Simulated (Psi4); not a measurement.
**MoH2O4 (molybdic acid): TPSS/def2-SVP (core potential)**

Aim: the vertical singlet–triplet gap of MoH2O4 (molybdic acid) at TPSS/def2-SVP (core potential), from 2 runs. 

The calculation is run with Psi4 1.11.

4 further runs of the same task are left out: 2 that didn't finish, 2 set aside as unsound or not needed.

## (1) The system as given

MoH2O4: 7 atoms, total charge 0, spin state singlet. SMILES: `[O]=[Mo](=[O])([OH])[OH]`. The coordinates come from a PBE0-D4/def2-TZVP relaxation. This is one conformer, not always the lowest.

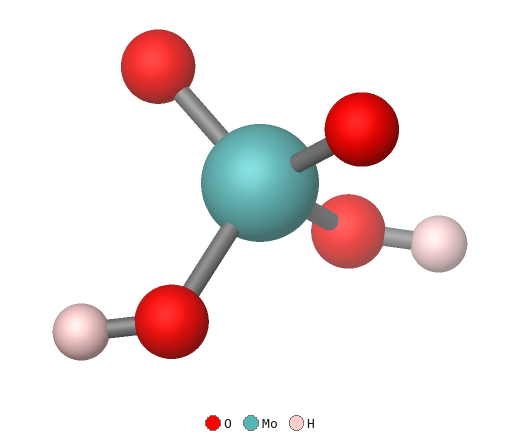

The structure, seen from a chosen angle (oxygen red, molybdenum teal, hydrogen pink).

## (2) Energy and forces at TPSS/def2-SVP (core potential)

calc.dat reads:

```
memory 2200 mb

molecule geom {
  O      0.09938070    -3.58989382    -0.44801627
  Mo     0.17965626    -0.54299390     0.40899343
  O      1.19691473    -0.32862337     3.39961730
  O     -3.07713554     0.79939195     0.14101136
  O      2.40199308     1.24155006    -1.67834136
  H     -3.83623852     1.83394141     1.42547711
  H      3.03542928     0.58666548    -3.24876046
  units bohr
  symmetry c1
}

set reference rks
set puream true
set e_convergence 1e-09
set d_convergence 1e-08
set scf_type pk
set dft_radial_points 99
set dft_spherical_points 590

e_tot, wfn = gradient("tpss/def2-SVP", return_wfn=True)
```

Run with:

```console
$ psi4 -n 1 calc.dat calc.out
```

calc.out:

```text
[...]
    !!!  WARNING: ECP capability is in beta. Please check occupations closely.  !!!
[...]
  Running in c1 symmetry.
[...]
  Nuclear repulsion =  226.529775216206133
[...]
  Multiplicity = 1
[...]
  Nalpha       = 24
  Nbeta        = 24
[...]
    Number of basis functions: 97
[...]
   @RKS iter   1:  -368.93052948636500    4.04612e-01   1.85591e-02 DIIS/ADIIS
[...]
   @RKS iter  15:  -370.27948204571271   -7.73070e-12   5.33966e-09 DIIS
[...]
    Orbital Energies [Eh]
    ---------------------
    Doubly Occupied:
       1A    -18.933816     2A    -18.933805     3A    -18.915493
       4A    -18.915490     5A     -2.573626     6A     -1.614181
       7A     -1.607362     8A     -1.600365     9A     -0.933821
      10A     -0.928646    11A     -0.847647    12A     -0.838478
      13A     -0.495292    14A     -0.491765    15A     -0.392277
      16A     -0.389285    17A     -0.383343    18A     -0.365893
      19A     -0.343794    20A     -0.312697    21A     -0.312409
      22A     -0.298173    23A     -0.295157    24A     -0.276132
[...]
  @RKS Final Energy:  -370.27948204571271
   => Energetics <=
    Nuclear Repulsion Energy =            226.5297752162061329
    One-Electron Energy =                -982.2654827843664407
    Two-Electron Energy =                 428.3886520254528705
    DFT Exchange-Correlation Energy =     -42.9324265030053525
    Empirical Dispersion Energy =           0.0000000000000000
    VV10 Nonlocal Energy =                  0.0000000000000000
    Total Energy =                       -370.2794820457127116
[...]
 Multipole Moments:
 ------------------------------------------------------------------------------------
     Multipole            Electronic (a.u.)      Nuclear  (a.u.)        Total (a.u.)
 ------------------------------------------------------------------------------------
 L = 1.  Multiply by 2.5417464519 to convert [e a0] to [Debye]
 Dipole X            :          0.8826479           -1.1409003           -0.2582524
 Dipole Y            :         -2.6670654            3.4477678            0.7807024
 Dipole Z            :          2.0087072           -2.5967997           -0.5880925
 Magnitude           :                                                    1.0109615
[...]
  -Total Gradient:
     Atom            X                  Y                   Z
    ------   -----------------  -----------------  -----------------
       1        0.000634889817     0.028392068296     0.007717830063
       2        0.005549167282    -0.016765063351     0.012618060724
       3       -0.009459454722    -0.001711170509    -0.027805850646
       4        0.004094066177     0.003796067029     0.009671705528
       5       -0.002185073464    -0.009577641042    -0.005323779663
       6        0.006845435964    -0.008285016761    -0.009429977557
       7       -0.005487354352     0.004176257421     0.012533045533
[...]
```

Run time: 38 s. Hardware: 1 thread of Intel Xeon 6975P-C (Granite Rapids), shared host; peak memory 1.1 GiB.

## (3) The triplet

h2moo4.xyz reads:

```xyz
7
H2MoO4
O      0.052590    -1.899690    -0.237080
Mo     0.095070    -0.287340     0.216430
O      0.633380    -0.173900     1.799000
O     -1.628350     0.423020     0.074620
O      1.271080     0.657000    -0.888140
H     -2.030050     0.970480     0.754330
H      1.606280     0.310450    -1.719170
```

run.py reads:

```python
import psi4

psi4.set_memory('2200 MB')
psi4.set_num_threads(1)
psi4.core.set_output_file('output.dat', False)

with open('h2moo4.xyz') as f:
    atoms = ''.join(f.readlines()[2:])
m = psi4.geometry('0 3\n' + atoms + 'symmetry c1\nno_reorient\nno_com')

options = {'basis': 'def2-SVP', 'reference': 'uks', 'puream': True, 'e_convergence': 1e-09, 'd_convergence': 1e-08, 'scf_type': 'pk', 'dft_radial_points': 99, 'dft_spherical_points': 590, 'maxiter': 100}
psi4.set_options(options)

result, w = psi4.gradient("TPSS", return_wfn=True)
print('gradient / Eh bohr^-1')
print(result.np.round(6))
print(f'energy = {w.energy():.10f} Eh')
```

Run with:

```console
$ python run.py
```

output.dat:

```text
[...]
    !!!  WARNING: ECP capability is in beta. Please check occupations closely.  !!!
[...]
  Running in c1 symmetry.
[...]
  Nuclear repulsion =  226.529775144928550
[...]
  Multiplicity = 3
[...]
  Nalpha       = 25
  Nbeta        = 23
[...]
    Number of basis functions: 97
[...]
   @UKS iter   1:  -369.24102554703819    8.34809e-02   1.51253e-02 ADIIS/DIIS
[...]
   @UKS iter  26:  -370.11405729433949   -9.09495e-13   3.52815e-09 DIIS
[...]
   @S^2 Observed:                2.013601106E+00
[...]
    Orbital Energies [Eh]
    ---------------------
    Alpha Occupied:
       1A    -18.949618     2A    -18.949616     3A    -18.911435
       4A    -18.911424     5A     -2.535346     6A     -1.588066
       7A     -1.577825     8A     -1.560621     9A     -0.912897
      10A     -0.906236    11A     -0.886220    12A     -0.876668
      13A     -0.475178    14A     -0.473406    15A     -0.427093
      16A     -0.393542    17A     -0.385907    18A     -0.367487
      19A     -0.352852    20A     -0.346757    21A     -0.316444
      22A     -0.302869    23A     -0.297002    24A     -0.283914
      25A     -0.106066
    Alpha Virtual:
[...]
  @UKS Final Energy:  -370.11405729433949
   => Energetics <=
    Nuclear Repulsion Energy =            226.5297751449285499
    One-Electron Energy =                -982.4873683679340957
    Two-Electron Energy =                 428.8680973804544010
    DFT Exchange-Correlation Energy =     -43.0245614517883155
    Empirical Dispersion Energy =           0.0000000000000000
    VV10 Nonlocal Energy =                  0.0000000000000000
    Total Energy =                       -370.1140572943394886
[...]
 Multipole Moments:
 ------------------------------------------------------------------------------------
     Multipole            Electronic (a.u.)      Nuclear  (a.u.)        Total (a.u.)
 ------------------------------------------------------------------------------------
 L = 1.  Multiply by 2.5417464519 to convert [e a0] to [Debye]
 Dipole X            :         -6.7977793            6.6836023           -0.1141770
 Dipole Y            :         20.5471263          -20.2019093            0.3452170
 Dipole Z            :        -15.4768521           15.2167929           -0.2600592
 Magnitude           :                                                    0.4470369
[...]
  -Total Gradient:
     Atom            X                  Y                   Z
    ------   -----------------  -----------------  -----------------
       1        0.005972900108     0.127233220506     0.022958525782
       2        0.035503496818    -0.107311460516     0.080839312925
       3       -0.048570097695     0.001538426793    -0.119959394011
       4        0.013166224489     0.001758012229     0.020531882705
       5       -0.006041238839    -0.023310267152    -0.004308201602
       6        0.006566843041    -0.007584553924    -0.013077263372
       7       -0.006605134918     0.007698098813     0.012999193362
[...]
```

On the terminal:

```text
gradient / Eh bohr^-1
[[ 0.005973  0.127233  0.022959]
 [ 0.035503 -0.107311  0.080839]
 [-0.04857   0.001538 -0.119959]
 [ 0.013166  0.001758  0.020532]
 [-0.006041 -0.02331  -0.004308]
 [ 0.006567 -0.007585 -0.013077]
 [-0.006605  0.007698  0.012999]]
energy = -370.1140572943 Eh
```

Wall time 82 s (1 thread of Intel Xeon 6975P-C (Granite Rapids), shared host); peak memory 1.1 GiB.

## (4) What came out

At TPSS/def2-SVP (core potential):

| quantity | value |
| --- | --- |
| singlet: total energy | -370.27948 Eh |
| singlet: dipole moment | 2.57 D |
| singlet: HOMO energy | -7.51 eV |
| singlet: LUMO energy | -2.77 eV |
| singlet: HOMO–LUMO gap | 4.75 eV |
| singlet: largest force on an atom | 1.513 eV/Å |
| triplet: total energy | -370.11406 Eh |
| triplet: dipole moment | 1.14 D |
| triplet: HOMO energy (highest over α and β) | -2.89 eV |
| triplet: ⟨S²⟩ | 2.014 |
| triplet: largest force on an atom | 7.146 eV/Å |
| vertical energy of the triplet above the singlet | 4.501 eV |

In words: At this shape the triplet lies 4.50 eV (434 kJ/mol) above the singlet. The largest force (singlet) is 1.51 eV/Å: the shape isn't a stationary point for this species at this level.
